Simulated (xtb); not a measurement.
Run report: SF₆, energy and gradient calculation

System: SF₆, multiplicity 3.
Method: GFN1-xTB (xtb 6.7.1).

The geometry is that of the parent species in another charge or spin state. The geometry comes from this level: GFN2-xTB.

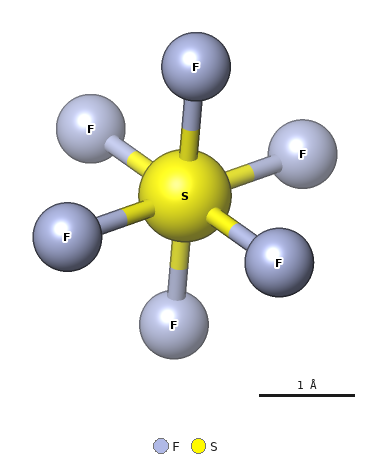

Fig. 1: The structure as given in the input (ball-and-stick view, seen at a tilt). Bond lengths as drawn: F–S 1.59 Å.

### Results in brief

| quantity | value |
| --- | --- |
| outcome | converged |
| electrons treated | 48 |
| total energy | −34.208217 hartree |
| dispersion energy | −0.001821 hartree |
| basis functions | 34 |
| largest force | 4.854 eV/Å |
| dipole moment | 0.00 D |
| hardware | 1 thread of Intel Xeon @ 2.90GHz (Ice Lake), 64 GiB of memory available, shared host |
| peak memory | 0.069 GiB |

### Input file (start.xyz)
```
7
start
F     -0.575340    -1.329720     0.656500
S     -0.000020     0.000060     0.000020
F      1.183370     0.012840     1.061880
F     -1.182600    -0.012690    -1.062560
F      0.574230     1.329720    -0.655870
F     -0.892920     0.873020     0.984420
F      0.893280    -0.873220    -0.984390
```

### File .CHRG
```
0
```

### File .UHF
```
2
```

Command:
```bash
xtb start.xyz --gfn1 --grad -P 1 | tee start.out
```

### The program's output
```
* xtb version 6.7.1
   ID    Z sym.   atoms
    1    9 F      1, 3-7
    2   16 S      2

           -------------------------------------------------
          |                Calculation Setup                |
           -------------------------------------------------

          program call               : xtb start.xyz --gfn1 --grad -P 1
          coordinate file            : start.xyz
          omp threads                :                     1

########################################################################
[WARNING] Please study the warnings concerning your input carefully
-1- prog_main_parseArguments: The use of '--gfn1' is discouraged, please use '--gfn 1' next time
########################################################################

           -------------------------------------------------
          |                 G F N 1 - x T B                 |
           -------------------------------------------------

      * Hamiltonian:
        H0-scaling (s, p, d)           1.850000    2.250000    2.000000
        zeta-weighting                 0.000000
      * Dispersion:
        s8                             2.400000
        a1                             0.630000
        a2                             5.000000
        s9                             0.000000
      * Repulsion:
        kExp                           1.500000
        rExp                           1.000000
      * Coulomb:
        alpha                          2.000000
        third order                    atomic
        anisotropic                    false
      * Halogen bond correction:
        rad-scale                      1.300000
        damping                        0.440000

          ...................................................
          :                      SETUP                      :
          :.................................................:
          :  # basis functions                  34          :
          :  # atomic orbitals                  33          :
          :  # shells                           15          :
          :  # electrons                        48          :
          :  # halogen bonds                     0          :
          :  max. iterations                   250          :
          :  Hamiltonian                  GFN1-xTB          :
          :  restarted?                      false          :
          :  GBSA solvation                  false          :
          :  PC potential                    false          :
          :  electronic temp.          300.0000000     K    :
          :  accuracy                    1.0000000          :
          :  -> integral cutoff          0.2500000E+02      :
          :  -> integral neglect         0.1000000E-07      :
          :  -> SCF convergence          0.1000000E-05 Eh   :
          :  -> wf. convergence          0.2000000E-04 e    :
          :  Broyden damping             0.4000000          :
          :  net charge                          0          :
          :  unpaired electrons                  2          :
          ...................................................

 iter      E             dE          RMSdq      gap      omega  full diag
   1    -33.9028820 -0.339029E+02  0.721E+00    5.90       0.0  T
   2    -33.6110529  0.291829E+00  0.680E+00   11.57       1.0  T
   3    -34.2302201 -0.619167E+00  0.296E+00    8.22       1.0  T
   4    -34.1651223  0.650978E-01  0.189E+00    7.98       1.0  T
   5    -34.2219328 -0.568105E-01  0.693E-01    8.05       1.0  T
   6    -34.2234377 -0.150486E-02  0.659E-01    8.18       1.0  T
   7    -34.2299613 -0.652359E-02  0.270E-01    8.41       1.0  T
   8    -34.2309706 -0.100933E-02  0.110E-01    8.42       1.0  T
   9    -34.2310709 -0.100307E-03  0.854E-02    8.40       1.0  T
  10    -34.2312058 -0.134892E-03  0.267E-02    8.37       1.4  T
  11    -34.2312140 -0.820175E-05  0.164E-02    8.36       2.3  T
  12    -34.2312176 -0.360593E-05  0.559E-03    8.36       6.8  T
  13    -34.2312181 -0.471284E-06  0.105E-03    8.35      36.0  T
  14    -34.2312181 -0.164134E-07  0.531E-04    8.35      71.2  T
  15    -34.2312181 -0.464452E-08  0.879E-05    8.35     430.1  T
  16    -34.2312181 -0.128942E-09  0.782E-06    8.35    4832.5  T

   *** convergence criteria satisfied after 16 iterations ***

         #    Occupation            Energy/Eh            Energy/eV
      -------------------------------------------------------------
         1        2.0000           -1.1356495             -30.9026
       ...           ...                  ...                  ...
        19        1.9997           -0.6174957             -16.8029
        20        1.9997           -0.6174665             -16.8021
        21        1.9997           -0.6174322             -16.8012
        22        1.6674           -0.6104986             -16.6125
        23        1.6671           -0.6104975             -16.6125
        24        1.6664           -0.6104945             -16.6124
        25        1.0000           -0.4258267             -11.5873 (HOMO)
        26                         -0.1188224              -3.2333 (LUMO)
        27                         -0.1187680              -3.2318
        28                         -0.1186795              -3.2294
        29                         -0.0373170              -1.0154
        30                         -0.0367558              -1.0002
       ...                                ...                  ...
        33                          0.3717527              10.1159
      -------------------------------------------------------------
                  HL-Gap            0.3070044 Eh            8.3540 eV
             Fermi-level           -0.4410808 Eh          -12.0024 eV

 transition dipole moment (au) for excitation:          24          25
     X       Y       Z
   0.0002  -0.0016  -0.0002  total (au/Debye):    0.002   0.004
 dE (eV)             :    5.025
 oscillator strength :  0.44620E-06

 SCC (total)                   0 d,  0 h,  0 min,  0.010 sec
 SCC setup                      ...        0 min,  0.000 sec (  0.720%)
 Dispersion                     ...        0 min,  0.000 sec (  0.262%)
 classical contributions        ...        0 min,  0.000 sec (  0.135%)
 integral evaluation            ...        0 min,  0.002 sec ( 17.426%)
 iterations                     ...        0 min,  0.003 sec ( 31.451%)
 molecular gradient             ...        0 min,  0.003 sec ( 27.283%)
 printout                       ...        0 min,  0.002 sec ( 22.524%)

         :::::::::::::::::::::::::::::::::::::::::::::::::::::
         ::                     SUMMARY                     ::
         :::::::::::::::::::::::::::::::::::::::::::::::::::::
         :: total energy             -34.208217256955 Eh    ::
         :: gradient norm              0.230933105349 Eh/a0 ::
         :: HOMO-LUMO gap              8.354013609116 eV    ::
         ::.................................................::
         :: SCC energy               -34.231218121860 Eh    ::
         :: -> electrostatic           0.042012291900 Eh    ::
         :: repulsion energy           0.024821524286 Eh    ::
         :: dispersion energy         -0.001820659381 Eh    ::
         :: halogen bond corr.         0.000000000000 Eh    ::
         :: add. restraining           0.000000000000 Eh    ::
         :: total charge              -0.000000000000 e     ::
         :::::::::::::::::::::::::::::::::::::::::::::::::::::

           -------------------------------------------------
          |                Property Printout                |
           -------------------------------------------------

    * Orbital Energies and Occupations

         #    Occupation            Energy/Eh            Energy/eV
      -------------------------------------------------------------
         1        2.0000           -1.1356495             -30.9026
       ...           ...                  ...                  ...
        13        2.0000           -0.6617693             -18.0077
        14        2.0000           -0.6285179             -17.1028
        15        2.0000           -0.6285087             -17.1026
        16        2.0000           -0.6259959             -17.0342
        17        2.0000           -0.6259524             -17.0330
        18        2.0000           -0.6259378             -17.0326
        19        1.9997           -0.6174957             -16.8029
        20        1.9997           -0.6174665             -16.8021
        21        1.9997           -0.6174322             -16.8012
        22        1.6674           -0.6104986             -16.6125
        23        1.6671           -0.6104975             -16.6125
        24        1.6664           -0.6104945             -16.6124
        25        1.0000           -0.4258267             -11.5873 (HOMO)
        26                         -0.1188224              -3.2333 (LUMO)
        27                         -0.1187680              -3.2318
        28                         -0.1186795              -3.2294
        29                         -0.0373170              -1.0154
        30                         -0.0367558              -1.0002
        31                         -0.0365225              -0.9938
        32                          0.3712216              10.1015
        33                          0.3717527              10.1159
      -------------------------------------------------------------
                  HL-Gap            0.3070044 Eh            8.3540 eV
             Fermi-level           -0.4410808 Eh          -12.0024 eV

  Mulliken/CM5 charges         n(s)   n(p)   n(d)
     1F    -0.10926 -0.11649   1.843  5.267  0.000
     2S     0.65521  0.69865   1.890  2.363  1.093
     3F    -0.10919 -0.11643   1.842  5.267  0.000
     4F    -0.10917 -0.11642   1.842  5.267  0.000
     5F    -0.10917 -0.11641   1.842  5.267  0.000
     6F    -0.10920 -0.11644   1.842  5.267  0.000
     7F    -0.10923 -0.11646   1.842  5.267  0.000

Wiberg/Mayer (AO) data.
largest (>0.10) Wiberg bond orders for each atom

 ---------------------------------------------------------------------------
     #   Z sym  total        # sym  WBO       # sym  WBO       # sym  WBO
 ---------------------------------------------------------------------------
     1   9 F    1.145 --     2 S    0.829
     2  16 S    4.981 --     4 F    0.831     5 F    0.831     3 F    0.830
                             6 F    0.830     7 F    0.830     1 F    0.829
     3   9 F    1.146 --     2 S    0.830
     4   9 F    1.146 --     2 S    0.831
     5   9 F    1.146 --     2 S    0.831
     6   9 F    1.146 --     2 S    0.830
     7   9 F    1.146 --     2 S    0.830
 ---------------------------------------------------------------------------

Topologies differ in total number of bonds
Writing topology from bond orders to xtbtopo.mol

 dipole moment from electron density (au)
     X       Y       Z
  -0.0000   0.0004  -0.0001  total (Debye):    0.001

           -------------------------------------------------
          | TOTAL ENERGY              -34.208217256955 Eh   |
          | GRADIENT NORM               0.230933105349 Eh/α |
          | HOMO-LUMO GAP               8.354013609116 eV   |
           -------------------------------------------------

------------------------------------------------------------------------
------------------------------------------------------------------------
 total:
 *  cpu-time:     0 d,  0 h,  0 min,  0.016 sec
 * ratio c/w:     0.999 speedup
 SCF:
 *  cpu-time:     0 d,  0 h,  0 min,  0.010 sec
 * ratio c/w:     0.999 speedup
```

### Standard error
```
normal termination of xtb
```
